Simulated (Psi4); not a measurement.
## Energy and gradient calculation, with input and output: CH6AlNO

CH6AlNO, computed with PBE0/cc-pVDZ, RKS (Psi4 1.11).

The geometry comes from this level: PBE0-D4/def2-TZVP.

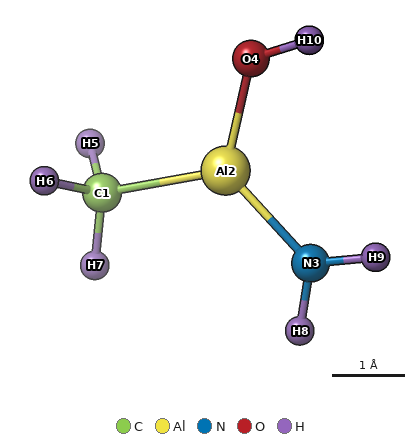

The structure (ball-and-stick view, seen at a tilt; atoms are numbered from 1 in the order of the input). Sticks mark near contacts.

**The input (job.dat)**
```
memory 1600 mb

molecule m {
  C     -1.256300     1.059400    -0.079900
  Al     0.360100    -0.011800    -0.153900
  N      0.497500    -1.553400     0.706800
  O      1.665800     0.571500    -1.074400
  H     -1.627800     1.276900    -1.085300
  H     -1.064700     2.023600     0.399900
  H     -2.058000     0.565600     0.474700
  H     -0.239800    -1.950800     1.265800
  H      1.301300    -2.159000     0.719500
  H      2.504900     0.126700    -1.170100
  units angstrom
  symmetry c1
}

set globals {
  basis                   cc-pVDZ
  reference               rks
  scf_type                df
  scf_initial_accelerator none
}

e, wfn = gradient('pbe0', return_wfn=True)
```

Run on 1 thread of Intel Xeon @ 2.90GHz (Ice Lake), 16 GiB of memory available, shared host.

Launch command:
```bash
psi4 job.dat job.out -n 1
```

**Log**
```
Psi4 1.11 release

gradient() will perform analytic gradient computation.

   => Loading Basis Set <=

    Name: CC-PVDZ
    Role: ORBITAL
    Keyword: BASIS

         ---------------------------------------------------------
                                   SCF
                              RKS Reference
                        1 Threads,   1525 MiB Core
         ---------------------------------------------------------

  ==> Geometry <==

    Molecular point group: c1
    Full point group: C1

    Geometry (in Angstrom), charge = 0, multiplicity = 1:

       Center              X                  Y                   Z               Mass
    ------------   -----------------  -----------------  -----------------  -----------------
         C           -1.616945274190     1.063862146547     0.077239086434    12.000000000000
         AL          -0.000545274190    -0.007337853453     0.003239086434    26.981538530000
         N            0.136854725810    -1.548937853453     0.863939086434    14.003074004430
         O            1.305154725810     0.575962146547    -0.917260913566    15.994914619570
         H           -1.988445274190     1.281362146547    -0.928160913566     1.007825032230
         H           -1.425345274190     2.028062146547     0.557039086434     1.007825032230
         H           -2.418645274190     0.570062146547     0.631839086434     1.007825032230
         H           -0.600445274190    -1.946337853453     1.422939086434     1.007825032230
         H            0.940654725810    -2.154537853453     0.876639086434     1.007825032230
         H            2.144254725810     0.131162146547    -1.012960913566     1.007825032230

  Running in c1 symmetry.

  Rotational constants: A =      0.20665  B =      0.18084  C =      0.09819 [cm^-1]
  Rotational constants: A =   6195.34407  B =   5421.47523  C =   2943.59883 [MHz]
  Nuclear repulsion =  157.806078875420610

  Charge       = 0
  Multiplicity = 1
  Electrons    = 40
  Nalpha       = 20
  Nbeta        = 20

  ==> Algorithm <==

  SCF Algorithm Type is DF.
  DIIS enabled.
  MOM disabled.
  Fractional occupation disabled.
  Guess Type is SAD.
  Energy threshold   = 1.00e-08
  Density threshold  = 1.00e-08
  Integral threshold = 1.00e-12

  ==> Primary Basis <==

  Basis Set: CC-PVDZ
    Blend: CC-PVDZ
    Number of shells: 44
    Number of basis functions: 90
    Number of Cartesian functions: 94
    Spherical Harmonics?: true
    Max angular momentum: 2

  ==> DFT Potential <==

   => LibXC <=

    Version 7.1.2

   => Composite Functional: PBE0 <=

    PBE0 Hyb-GGA Exchange-Correlation Functional

    Deriv               =              1
    GGA                 =           TRUE
    Meta                =          FALSE

    Exchange Hybrid     =           TRUE
    MP2 Hybrid          =          FALSE

   => Exchange Functionals <=

    0.7500   Perdew, Burke & Ernzerhof

   => Exact (HF) Exchange <=

    0.2500               HF

   => Correlation Functionals <=

    1.0000   Perdew, Burke & Ernzerhof

   => LibXC Density Thresholds  <==

    XC_HYB_GGA_XC_PBEH:  1.00E-15

   => Molecular Quadrature <=

    Radial Scheme          =       TREUTLER
    Pruning Scheme         =           NONE
    Nuclear Scheme         =       TREUTLER

    Blocking Scheme        =         OCTREE
    BS radius alpha        =              1
    Pruning alpha          =              1
    Radial Points          =             75
    Spherical Points       =            302
    Total Points           =         216648
    Total Blocks           =           1652
    Max Points             =            255
    Max Functions          =             90
    Weights Tolerance      =       1.00E-15

   => Loading Basis Set <=

    Name: (CC-PVDZ AUX)
    Role: JKFIT
    Keyword: DF_BASIS_SCF

  ==> Integral Setup <==

  DFHelper Memory: AOs need 0.031 GiB; user supplied 0.688 GiB.
  SCF_SUBTYPE=INCORE selected. In-core MEM_DF algorithm will be used.
  Using in-core AOs.

  ==> MemDFJK: Density-Fitted J/K Matrices <==

    J tasked:                   Yes
    K tasked:                   Yes
    wK tasked:                   No
    Memory [MiB]:               704
    Algorithm:                 Core
    Schwarz Cutoff:           1E-12
    Mask sparsity (%):       0.2716
    Fitting Condition:        1E-10

   => Auxiliary Basis Set <=

  Basis Set: (CC-PVDZ AUX)
    Blend: CC-PVDZ-JKFIT
    Number of shells: 162
    Number of basis functions: 460
    Number of Cartesian functions: 523
    Spherical Harmonics?: true
    Max angular momentum: 3

  Cached 100.0% of DFT collocation blocks in 0.430 [GiB].

  Minimum eigenvalue in the overlap matrix is 1.5127940413E-02.
  Reciprocal condition number of the overlap matrix is 2.9334049168E-03.
    Using symmetric orthogonalization.

  ==> Pre-Iterations <==

  SCF Guess: Superposition of Atomic Densities via on-the-fly atomic UHF (no occupation information).

   -------------------------
    Irrep   Nso     Nmo
   -------------------------
     A         90      90
   -------------------------
    Total      90      90
   -------------------------

  ==> Iterations <==

                           Total Energy        Delta E     RMS |[F,P]|

   @DF-RKS iter SAD:  -412.95713045757344   -4.12957e+02   0.00000e+00
   @DF-RKS iter   1:  -413.31125932691691   -3.54129e-01   1.29212e-02 DIIS
   @DF-RKS iter   2:  -412.83761642973587    4.73643e-01   1.66655e-02 DIIS
   @DF-RKS iter   3:  -413.89626517755221   -1.05865e+00   1.78737e-03 DIIS
   @DF-RKS iter   4:  -413.90582619160733   -9.56101e-03   7.59093e-04 DIIS
   @DF-RKS iter   5:  -413.90813843029628   -2.31224e-03   1.15975e-04 DIIS
   @DF-RKS iter   6:  -413.90818241921619   -4.39889e-05   4.93411e-05 DIIS
   @DF-RKS iter   7:  -413.90819023198259   -7.81277e-06   1.13739e-05 DIIS
   @DF-RKS iter   8:  -413.90819072129932   -4.89317e-07   1.12174e-06 DIIS
   @DF-RKS iter   9:  -413.90819072705716   -5.75784e-09   1.84429e-07 DIIS
   @DF-RKS iter  10:  -413.90819072720700   -1.49839e-10   1.96236e-08 DIIS
   @DF-RKS iter  11:  -413.90819072720933   -2.33058e-12   4.47636e-09 DIIS
  Energy and wave function converged.

  ==> Post-Iterations <==

   Electrons on quadrature grid:
      Ntotal   =   39.9999917415 ; deviation = -8.259e-06

    Orbital Energies [Eh]
    ---------------------

    Doubly Occupied:

       1A    -56.142381     2A    -19.180875     3A    -14.352485
       4A    -10.198206     5A     -4.160683     6A     -2.693335
       7A     -2.689855     8A     -2.687539     9A     -0.980501
      10A     -0.837778    11A     -0.689174    12A     -0.498499
      13A     -0.478213    14A     -0.424205    15A     -0.394025
      16A     -0.391660    17A     -0.326629    18A     -0.316415
      19A     -0.302821    20A     -0.257049

    Virtual:

      21A      0.024714    22A      0.037181    23A      0.079911
      24A      0.091531    25A      0.129472    26A      0.143319
      27A      0.149664    28A      0.168685    29A      0.171521
      30A      0.201726    31A      0.263291    32A      0.283482
      33A      0.318611    34A      0.339640    35A      0.352538
      36A      0.387525    37A      0.449385    38A      0.505768
      39A      0.560866    40A      0.576954    41A      0.613646
      42A      0.644463    43A      0.679811    44A      0.687559
      45A      0.691873    46A      0.732399    47A      0.768250
      48A      0.821565    49A      0.841618    50A      0.922626
      51A      0.979786    52A      1.050487    53A      1.084090
      54A      1.095997    55A      1.135453    56A      1.190636
      57A      1.276379    58A      1.309036    59A      1.350651
      60A      1.401874    61A      1.447129    62A      1.481719
      63A      1.519760    64A      1.596676    65A      1.661232
      66A      1.680969    67A      1.717161    68A      1.728421
      69A      1.769198    70A      1.834264    71A      1.968307
      72A      2.016039    73A      2.048508    74A      2.087378
      75A      2.134057    76A      2.164038    77A      2.169689
      78A      2.199387    79A      2.273120    80A      2.445736
      81A      2.468506    82A      2.488986    83A      2.510902
      84A      2.692261    85A      2.792956    86A      2.821743
      87A      2.960216    88A      2.980930    89A      3.026724
      90A      3.713863

    Final Occupation by Irrep:
              A
    DOCC [    20 ]
    NA   [    20 ]
    NB   [    20 ]

  @DF-RKS Final Energy:  -413.90819072720933

   => Energetics <=

    Nuclear Repulsion Energy =            157.8060788754206101
    One-Electron Energy =                -884.9766996157007952
    Two-Electron Energy =                 344.8157642796534788
    DFT Exchange-Correlation Energy =     -31.5533342665827057
    Empirical Dispersion Energy =           0.0000000000000000
    VV10 Nonlocal Energy =                  0.0000000000000000
    Total Energy =                       -413.9081907272093304

Computation Completed

Properties will be evaluated at   0.000000,   0.000000,   0.000000 [a0]

Properties computed using the SCF density matrix

 Multipole Moments:

 ------------------------------------------------------------------------------------
     Multipole            Electronic (a.u.)      Nuclear  (a.u.)        Total (a.u.)
 ------------------------------------------------------------------------------------

 L = 1.  Multiply by 2.5417464519 to convert [e a0] to [Debye]
 Dipole X            :          3.2783969           -3.1322418            0.1461552
 Dipole Y            :         -0.6031399           -0.0705135           -0.6736534
 Dipole Z            :         -1.0968727            1.4406581            0.3437855
 Magnitude           :                                                    0.7702978

 ------------------------------------------------------------------------------------

	total time  =         10 seconds =       0.17 minutes

         ------------------------------------------------------------
                                   SCF GRAD
         ------------------------------------------------------------

  ==> Geometry <==

    Molecular point group: c1
    Full point group: C1

    Geometry (in Angstrom), charge = 0, multiplicity = 1:

       Center              X                  Y                   Z               Mass
    ------------   -----------------  -----------------  -----------------  -----------------
         C           -1.616945274190     1.063862146547     0.077239086434    12.000000000000
         AL          -0.000545274190    -0.007337853453     0.003239086434    26.981538530000
         N            0.136854725810    -1.548937853453     0.863939086434    14.003074004430
         O            1.305154725810     0.575962146547    -0.917260913566    15.994914619570
         H           -1.988445274190     1.281362146547    -0.928160913566     1.007825032230
         H           -1.425345274190     2.028062146547     0.557039086434     1.007825032230
         H           -2.418645274190     0.570062146547     0.631839086434     1.007825032230
         H           -0.600445274190    -1.946337853453     1.422939086434     1.007825032230
         H            0.940654725810    -2.154537853453     0.876639086434     1.007825032230
         H            2.144254725810     0.131162146547    -1.012960913566     1.007825032230

  Nuclear repulsion =  157.806078875420610

  ==> Basis Set <==

  Basis Set: CC-PVDZ
    Blend: CC-PVDZ
    Number of shells: 44
    Number of basis functions: 90
    Number of Cartesian functions: 94
    Spherical Harmonics?: true
    Max angular momentum: 2

  ==> DFJKGrad: Density-Fitted SCF Gradients <==

    Gradient:                    1
    J tasked:                  Yes
    K tasked:                  Yes
    wK tasked:                  No
    Integrals threads:           1
    Memory [MiB]:             1144
    Schwarz Cutoff:          1E-12
    Fitting Condition:       1E-10

   => Auxiliary Basis Set <=

  Basis Set: (CC-PVDZ AUX)
    Blend: CC-PVDZ-JKFIT
    Number of shells: 162
    Number of basis functions: 460
    Number of Cartesian functions: 523
    Spherical Harmonics?: true
    Max angular momentum: 3

  ==> DFT Potential <==

   => LibXC <=

    Version 7.1.2

   => Composite Functional: PBE0 <=

    PBE0 Hyb-GGA Exchange-Correlation Functional

    Deriv               =              1
    GGA                 =           TRUE
    Meta                =          FALSE

    Exchange Hybrid     =           TRUE
    MP2 Hybrid          =          FALSE

   => Exchange Functionals <=

    0.7500   Perdew, Burke & Ernzerhof

   => Exact (HF) Exchange <=

    0.2500               HF

   => Correlation Functionals <=

    1.0000   Perdew, Burke & Ernzerhof

   => LibXC Density Thresholds  <==

    XC_HYB_GGA_XC_PBEH:  1.00E-15

   => Molecular Quadrature <=

    Radial Scheme          =       TREUTLER
    Pruning Scheme         =           NONE
    Nuclear Scheme         =       TREUTLER

    Blocking Scheme        =         OCTREE
    BS radius alpha        =              1
    Pruning alpha          =              1
    Radial Points          =             75
    Spherical Points       =            302
    Total Points           =         216648
    Total Blocks           =           1652
    Max Points             =            255
    Max Functions          =             90
    Weights Tolerance      =       1.00E-15

  -Total Gradient:
     Atom            X                  Y                   Z
    ------   -----------------  -----------------  -----------------
       1       -0.001925454620     0.001537007462     0.000173964981
       2        0.011150212453     0.000392949985    -0.005272998993
       3       -0.000245613194     0.000427645160    -0.000117085906
       4       -0.008385150247    -0.008538493238     0.008788214381
       5        0.001850625202    -0.001003310893     0.005518842354
       6       -0.001378312311    -0.005172381720    -0.002670036034
       7        0.004275049247     0.002625870127    -0.002951361302
       8        0.004566577021     0.002951127872    -0.003747425363
       9       -0.005036078030     0.004463582481    -0.000466154774
      10       -0.004662814213     0.002244128982     0.000695114596

	total time  =          3 seconds =       0.05 minutes

    Psi4 run time: 0:00:13.00
```

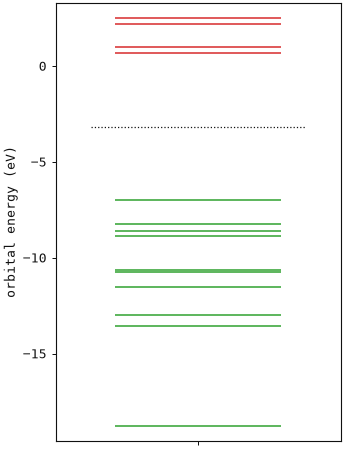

Orbital energies near the frontier; the dotted line parts filled from empty levels, and levels within 0.02 eV of each other stand side by side. Highest filled −6.99 eV, lowest empty 0.67 eV, 7.66 eV apart.

**Key numbers**

- outcome: converged
- total energy: −413.908191 hartree
- basis functions: 90
- largest force: 0.763 eV/Å
- HOMO: −6.99 eV
- LUMO: 0.67 eV
- dipole moment: 1.96 D
- wall time: 14 s
- peak memory: 0.72 GiB
